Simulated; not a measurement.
## Electronic structure of CH6N2OSi in real space

The calculation's input:

```
crystal:
  periodic: [false, false, false]
  atoms:
    - { symbol: "N", position_ang: [0.2192, 1.1845, 0.8549] }
    - { symbol: C, position_ang: [0.097, -0.0513, 0.1829] }
    - { symbol: "N", position_ang: [0.2158, -1.1163, 1.1157] }
    - { symbol: O, position_ang: [-0.9372, -0.1637, -0.6702] }
    - { symbol: Si, position_ang: [0.3057, -0.3271, -1.6766] }
    - { symbol: H, position_ang: [0.1362, 1.9979, 0.1541] }
    - { symbol: H, position_ang: [-0.6595, 1.3563, 1.3849] }
    - { symbol: H, position_ang: [-0.6362, -1.3978, 1.4313] }
    - { symbol: H, position_ang: [0.7193, -0.7306, 1.9974] }
    - { symbol: H, position_ang: [0.3425, 0.8743, -2.5239] }
    - { symbol: H, position_ang: [0.2626, -1.6833, -2.2299] }
basis:
  gaussian: { orbitals: def2-SVP }
hamiltonian:
  xc: lda
relax:
  f_tol: 0.02
  max_steps: 50
output:
  orbitals: {}
```

Launched as:

```sh
dft run input.yaml --threads 2 --pin off --max-ram 3072MiB --backend cpu --events-out ev --progress --plain --runs-dir out
```

The fields are those of the relaxed geometry.

Level of theory: RKS LDA/def2-SVP.

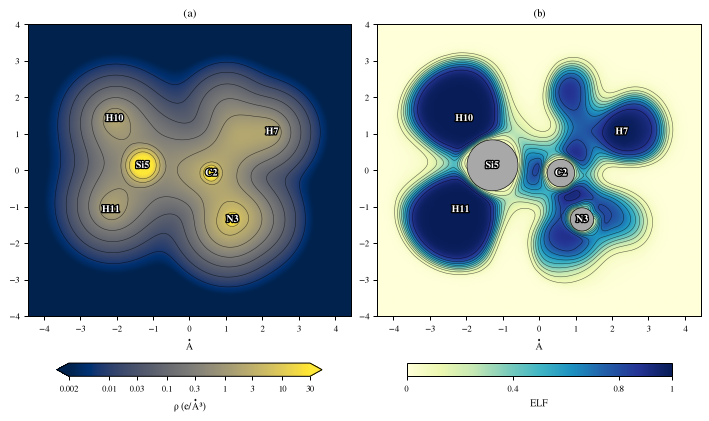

Figure 1. (a) electron density; (b) electron localisation function on the plane of atoms H10, Si5 and H11. Grey discs cover the atomic cores in the ELF map.

**Read the bonding off the picture.**

- The section cuts through C, N, Si and H sites.
- C–N (1.40 Å): ρ is about 2.2 e/Å³ halfway; the ELF peaks at about 0.95 between the atoms; a covalent bond.
- C–Si (1.89 Å): ρ at the midpoint is about 0.81 e/Å³; the ELF peaks at about 0.85 between the atoms, as expected for a shared electron pair.
- Si–H (1.50 Å): the density is about 0.76 e/Å³ at the midpoint; the ELF climbs to about 1 towards the hydrogen, as it does in any bond to H.

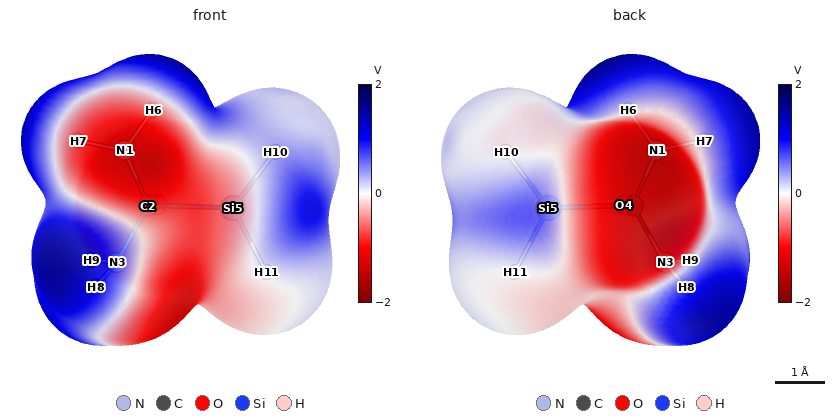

Figure 2. The electrostatic potential painted on the density surface at 0.002 e/bohr³, seen from the front and from behind; red is negative and blue positive.

**Where is the surface potential most negative and most positive?**

The most negative region (about −1.5 V, or −35 kcal/mol for a unit charge) lies over O4, the most positive (about +1.6 V, or +37 kcal/mol for a unit charge) over H6 and H9. O4 is a likely acceptor of a hydrogen bond.

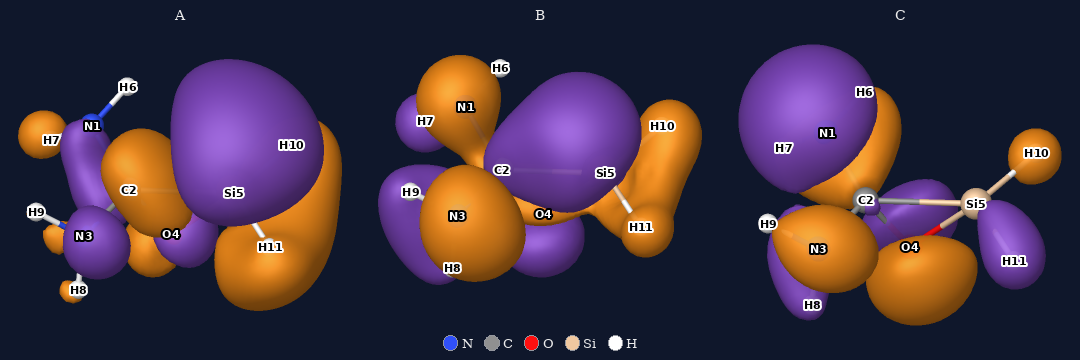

Figure 3. Three frontier orbitals at ±0.08 Å⁻³ᐟ² (orange and purple are the two phases), in no order.

**Which picture is the HOMO−1, the HOMO and the LUMO?**

C is the HOMO−1 (−5.90 eV). It lies mainly on N1 (about 50 %), O4 (about 25 %), N3 (about 5 %) and C2 (about 5 %); largely a combination of lone pairs on N1, O4 and N3. B is the HOMO (−4.73 eV). Its weight (Hirshfeld) is mainly on N3 (about 30 %), Si5 (about 25 %), C2 (about 15 %), O4 (about 10 %) and N1 (about 5 %). A is the LUMO (−1.21 eV). By Hirshfeld shares it lies mainly on Si5 (about 55 %), C2 (about 15 %), O4 (about 10 %) and H10 (about 5 %).

**What is the HOMO–LUMO gap?**

3.52 eV between the orbital energies.

Run time: the LDA/def2-SVP relaxation behind this (11 atoms in its input) took 25 s of wall time on 2 threads of Arm Neoverse V1, with a peak memory of 0.15 GiB. The host was shared, so the time is rough. The program was a development build.
